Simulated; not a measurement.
Consider Ag7Ru64 (slab).

Ag7Ru64 (slab), 71 atoms, a = 10.82 Å, b = 10.82 Å, c = 27.82 Å, α = 90.00°, β = 90.00°, γ = 60.00°.

Computed without spin polarisation.

Level of theory: DFT PBE, scalar-relativistic, plane waves, PAW.

> What will maps of the valence pseudo-density and electron localisation function show?

Ru–Ru (2.57 Å): the density is about 0.5 e/Å³ at the midpoint; the ELF is about 0.35 at the midpoint.
Ru–Ru (2.62 Å): ρ at the midpoint is about 0.46 e/Å³; the ELF is about 0.35 at the midpoint.
Ru–Ru (2.67 Å): ρ at the midpoint is about 0.42 e/Å³; the ELF is about 0.35 at the midpoint.
Ru–Ru (2.68 Å): ρ is about 0.41 e/Å³ halfway; the ELF is about 0.35 at the midpoint.

> Does the calculation make it a metal, or give it a gap?

It is gapless in this calculation (a metal or semimetal).

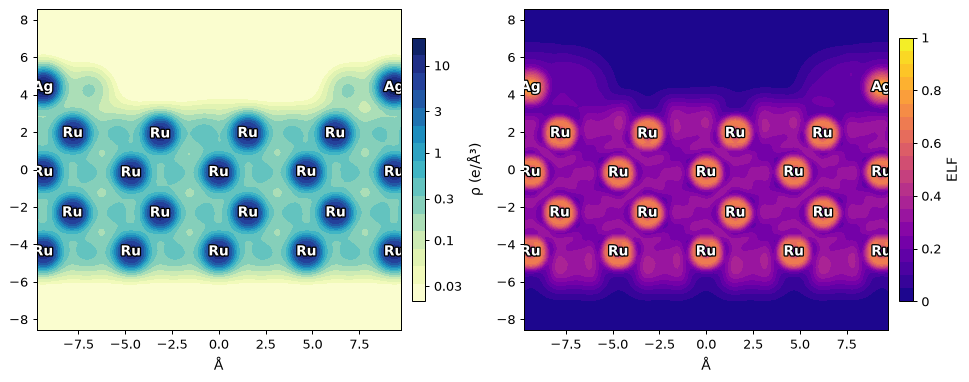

Computed valence pseudo-density and electron localisation function on the (11̄0) plane of the calculation cell, a cut from vacuum to vacuum, in this order. 

In a PAW calculation such maps are meaningful between the atoms, not at the nuclei.

Run time: the PBE relaxation behind this (71 atoms in its input) took 6.2 min on 8 threads of Intel Xeon 6975P-C (Granite Rapids), with a peak memory of 16 GiB. Launch command: `dft run input.yaml --threads 8 --pin off --max-ram 24576MiB --backend cpu --events-out ev --progress --plain --runs-dir out`. The host was shared, and the program was a development build.
